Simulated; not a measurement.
**Run report: TaNH3ClF4, nudged elastic band (part 2 of 2)**

The same run, continued: TaNH3ClF4; RKS PBE/def2-SVP. It belongs to a series of runs on one base structure; here: band between the two ends.

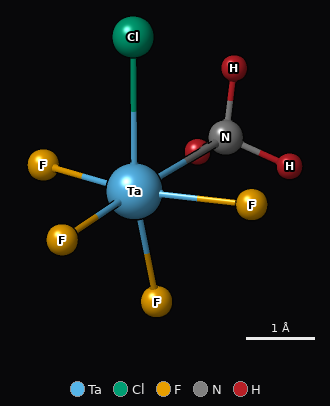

Figure 1. The input geometry (ball-and-stick view, seen at a tilt). Sticks mark near contacts.

### The last band as extended XYZ, continued
```
10
Properties=species:S:1:pos:R:3:forces:R:3 image=7 energy=-26461.37066
Ta    0.2434   -0.0993   -0.0620    0.1503   0.0385  -0.1087
Cl    2.5335   -0.6856   -0.6536   -0.1643   0.2051  -0.1286
F     0.8073    0.8904    1.4603    0.0980  -0.0221  -0.0515
F     0.2860    1.1897   -1.4161   -0.1618   0.1559  -0.0765
F    -1.5267    0.1771    0.5791    0.1628  -0.0714  -0.0109
F    -0.4628   -1.6159   -0.9652    0.1095  -0.0060  -0.0334
N     0.7974   -1.8034    1.4095   -0.0107  -0.0546   0.0563
H     0.2781   -2.6845    1.3016   -0.0667  -0.0191   0.0634
H     0.8544   -1.5465    2.4036   -0.0697  -0.0256   0.0556
H     1.7614   -1.9512    1.0577   -0.0474  -0.2008   0.2344
10
Properties=species:S:1:pos:R:3:forces:R:3 image=8 energy=-26460.46847
Ta    0.0611   -0.1350    0.0812    0.5286   0.0535  -0.3173
Cl    2.7416   -0.9153   -0.4774   -0.7668   0.5400  -0.1579
F     0.6730    0.9028    1.5440    0.0157  -0.0802   0.0420
F     0.4935    1.0278   -1.3001   -0.0837   0.2992  -0.2576
F    -1.7221    0.2567    0.5813    0.4665  -0.0866  -0.1467
F    -0.5746   -1.5931   -0.9492    0.0300  -0.0532   0.0695
N     0.8022   -1.7531    1.3300    0.5901  -0.2343  -0.0645
H     0.3534   -2.6696    1.2000    0.0336  -0.0546   0.0456
H     0.9177   -1.5396    2.3297    0.0314  -0.0611   0.0389
H     1.8262   -1.7106    0.7754   -0.8455  -0.3227   0.7480
10
Properties=species:S:1:pos:R:3:forces:R:3 image=9 energy=-26459.94544
Ta   -0.1429   -0.1522    0.2092    0.0004  -0.0021   0.0002
Cl    3.0500   -1.0813   -0.3926   -0.0004   0.0002   0.0000
F     0.6406    0.9091    1.5714    0.0004   0.0001   0.0001
F     0.5347    0.9540   -1.1590    0.0003   0.0002   0.0002
F    -1.9120    0.2688    0.6330   -0.0002  -0.0001   0.0000
F    -0.5613   -1.5444   -1.0086    0.0001   0.0002   0.0002
N     0.5727   -1.6854    1.3336   -0.0012   0.0020  -0.0009
H     0.3447   -2.6664    1.1352    0.0001  -0.0002   0.0001
H     0.8878   -1.5571    2.3021    0.0003  -0.0001   0.0000
H     2.1579   -1.5741    0.4906    0.0002  -0.0001   0.0001
10
Properties=species:S:1:pos:R:3:forces:R:3 image=10 energy=-26459.98055
Ta   -0.3173   -0.1130    0.2665   -0.0214   0.0036   0.0045
Cl    3.5077   -1.3930   -0.2830   -0.0206   0.0039   0.0071
F     0.3365    0.9449    1.7004    0.0016  -0.0027  -0.0057
F     0.6247    0.8613   -1.0323    0.0042   0.0021  -0.0023
F    -2.1034    0.3040    0.6779    0.0052  -0.0013  -0.0011
F    -0.8389   -1.4647   -0.9596    0.0035   0.0041   0.0029
N     0.6019   -1.6134    1.2193    0.0029   0.0043  -0.0059
H     0.4305   -2.5969    0.9793    0.0058   0.0005   0.0015
H     0.9619   -1.5133    2.1757    0.0012  -0.0021  -0.0018
H     2.3684   -1.5448    0.3706    0.0177  -0.0123   0.0007
```

This output came from the following input.

### Input file
```yaml
crystal:
  periodic: [false, false, false]
  atoms:
    - { symbol: Ta, position_ang: [0.110974, 0.015084, 0.188012] }
    - { symbol: Cl, position_ang: [2.355712, 0.740692, -0.017829] }
    - { symbol: F, position_ang: [0.182706, 0.381368, 2.055022] }
    - { symbol: F, position_ang: [0.285221, -0.932643, -1.45387] }
    - { symbol: F, position_ang: [-0.749596, 1.568402, -0.419058] }
    - { symbol: F, position_ang: [-1.448528, -1.021898, 0.531164] }
    - { symbol: "N", position_ang: [1.089533, -1.981032, 0.964064] }
    - { symbol: H, position_ang: [0.81441, -2.78944, 0.387718] }
    - { symbol: H, position_ang: [0.813385, -2.183465, 1.935786] }
    - { symbol: H, position_ang: [2.118186, -1.926169, 0.943893] }
basis:
  gaussian: { orbitals: def2-SVP }
hamiltonian:
  xc: pbe
neb:
  order_check: false
  images: 9
  f_tol: 0.05
  max_iterations: 60
  final_atoms:
    - { symbol: Ta, position_ang: [-0.31725569, -0.11304518, 0.26653336] }
    - { symbol: Cl, position_ang: [3.50770615, -1.39303033, -0.28302407] }
    - { symbol: F, position_ang: [0.33650069, 0.94491179, 1.70039313] }
    - { symbol: F, position_ang: [0.62464989, 0.86129347, -1.03225429] }
    - { symbol: F, position_ang: [-2.10338893, 0.30400219, 0.67793817] }
    - { symbol: F, position_ang: [-0.83888433, -1.46471504, -0.95961089] }
    - { symbol: "N", position_ang: [0.6018559, -1.6134222, 1.21933533] }
    - { symbol: H, position_ang: [0.43054702, -2.59694568, 0.9793135] }
    - { symbol: H, position_ang: [0.96186607, -1.5133106, 2.17568403] }
    - { symbol: H, position_ang: [2.36840623, -1.54483941, 0.37059373] }
  initial_path:
    images:
      - { positions_ang: [[0.110974, 0.015084, 0.188012], [2.355712, 0.740692, -0.017829], [0.182706, 0.381368, 2.055022], [0.285221, -0.932643, -1.45387], [-0.749596, 1.568402, -0.419058], [-1.448528, -1.021898, 0.531164], [1.089533, -1.981032, 0.964064], [0.81441, -2.78944, 0.387718], [0.813385, -2.183465, 1.935786], [2.118186, -1.926169, 0.943893]] }
      - { positions_ang: [[0.0918391, 0.01087844, 0.14536419], [2.45155125, 0.58232925, -0.01673796], [0.14764045, 0.31480432, 2.02481505], [0.23282094, -0.75820184, -1.55398426], [-0.78419394, 1.59072862, -0.35058656], [-1.35413192, -1.149719, 0.4284212], [1.02240492, -1.9764506, 1.02660202], [0.70315444, -2.80922659, 0.54308223], [0.9642809, -2.12058395, 1.93859962], [2.09663686, -1.81365965, 0.92932648]] }
      - { positions_ang: [[0.07270419, 0.00667289, 0.10271639], [2.54739051, 0.42396649, -0.01564692], [0.1125749, 0.24824064, 1.9946081], [0.18042088, -0.58376067, -1.65409853], [-0.81879188, 1.61305524, -0.28211512], [-1.25973585, -1.27754, 0.3256784], [0.95527684, -1.97186921, 1.08914003], [0.59189888, -2.82901318, 0.69844646], [1.1151768, -2.05770291, 1.94141324], [2.07508772, -1.7011503, 0.91475995]] }
      - { positions_ang: [[0.05356929, 0.00246733, 0.06006858], [2.64322976, 0.26560374, -0.01455587], [0.07750935, 0.18167697, 1.96440114], [0.12802082, -0.40931951, -1.75421279], [-0.85338981, 1.63538186, -0.21364368], [-1.16533977, -1.405361, 0.2229356], [0.88814877, -1.96728781, 1.15167805], [0.48064332, -2.84879977, 0.85381068], [1.26607269, -1.99482186, 1.94422686], [2.05353858, -1.58864095, 0.90019343]] }
      - { positions_ang: [[0.03443438, -0.00173823, 0.01742077], [2.73906901, 0.10724098, -0.01346483], [0.0424438, 0.11511329, 1.93419419], [0.07562076, -0.23487835, -1.85432705], [-0.88798775, 1.65770849, -0.14517224], [-1.07094369, -1.53318199, 0.1201928], [0.82102069, -1.96270641, 1.21421606], [0.36938776, -2.86858637, 1.00917491], [1.41696859, -1.93194082, 1.94704049], [2.03198944, -1.4761316, 0.8856269]] }
      - { positions_ang: [[0.01529948, -0.00594379, -0.02522704], [2.83490827, -0.05112177, -0.01237379], [0.00737825, 0.04854961, 1.90398724], [0.0232207, -0.06043718, -1.95444131], [-0.92258569, 1.68003511, -0.0767008], [-0.97654762, -1.66100299, 0.01745], [0.75389261, -1.95812501, 1.27675408], [0.2581322, -2.88837296, 1.16453914], [1.56786449, -1.86905977, 1.94985411], [2.0104403, -1.36362225, 0.87106038]] }
      - { positions_ang: [[-0.05121156, -0.02736406, 0.03312504], [2.96946784, -0.31950348, -0.06650385], [0.07320274, 0.22782205, 1.86326842], [0.14350654, 0.12390895, -1.77000391], [-1.15874634, 1.40482852, 0.07422699], [-0.94901496, -1.6217454, -0.17796218], [0.72348527, -1.88918445, 1.26527033], [0.29261517, -2.8300875, 1.12749401], [1.44666481, -1.79790993, 1.99502009], [2.08203349, -1.39986568, 0.77096705]] }
      - { positions_ang: [[-0.11772259, -0.04878434, 0.09147712], [3.10402742, -0.5878852, -0.1206339], [0.13902722, 0.40709448, 1.82254959], [0.26379238, 0.30825508, -1.5855665], [-1.39490699, 1.12962194, 0.22515479], [-0.9214823, -1.58248781, -0.37337436], [0.69307793, -1.82024389, 1.25378658], [0.32709813, -2.77180205, 1.09044888], [1.32546512, -1.7267601, 2.04018608], [2.15362667, -1.43610911, 0.67087372]] }
      - { positions_ang: [[-0.18423363, -0.07020462, 0.1498292], [3.238587, -0.85626691, -0.17476396], [0.20485171, 0.58636692, 1.78183077], [0.38407821, 0.49260121, -1.4011291], [-1.63106763, 0.85441535, 0.37608258], [-0.89394964, -1.54323022, -0.56878653], [0.66267059, -1.75130333, 1.24230283], [0.3615811, -2.71351659, 1.05340376], [1.20426544, -1.65561027, 2.08535206], [2.22521986, -1.47235255, 0.57078039]] }
      - { positions_ang: [[-0.25074466, -0.0916249, 0.20818128], [3.37314657, -1.12464862, -0.22889401], [0.2706762, 0.76563936, 1.74111195], [0.50436405, 0.67694734, -1.21669169], [-1.86722828, 0.57920877, 0.52701038], [-0.86641699, -1.50397263, -0.76419871], [0.63226324, -1.68236276, 1.23081908], [0.39606406, -2.65523114, 1.01635863], [1.08306576, -1.58446043, 2.13051804], [2.29681305, -1.50859598, 0.47068706]] }
      - { positions_ang: [[-0.31725569, -0.11304518, 0.26653336], [3.50770615, -1.39303033, -0.28302407], [0.33650069, 0.94491179, 1.70039313], [0.62464989, 0.86129347, -1.03225429], [-2.10338893, 0.30400219, 0.67793817], [-0.83888433, -1.46471504, -0.95961089], [0.6018559, -1.6134222, 1.21933533], [0.43054702, -2.59694568, 0.9793135], [0.96186607, -1.5133106, 2.17568403], [2.36840623, -1.54483941, 0.37059373]] }
```

Run as:
```bash
dft run input.yaml --threads 4 --pin off --max-ram 5120MiB --backend cpu --events-out ev --progress --plain --runs-dir out
```

### Results in brief

| quantity | value |
| --- | --- |
| outcome | converged |
| highest image above the start | 1.627 eV |
| highest image above the end | 0.035 eV |
| hardware | 4 threads of Arm Neoverse V1, 24 GiB of memory available, shared host |
| wall time | 7.1 min (CPU time 26 min) |
| peak memory | 0.22 GiB |

### Remarks

Whether the highest image is a saddle point, and of what order, was not checked.
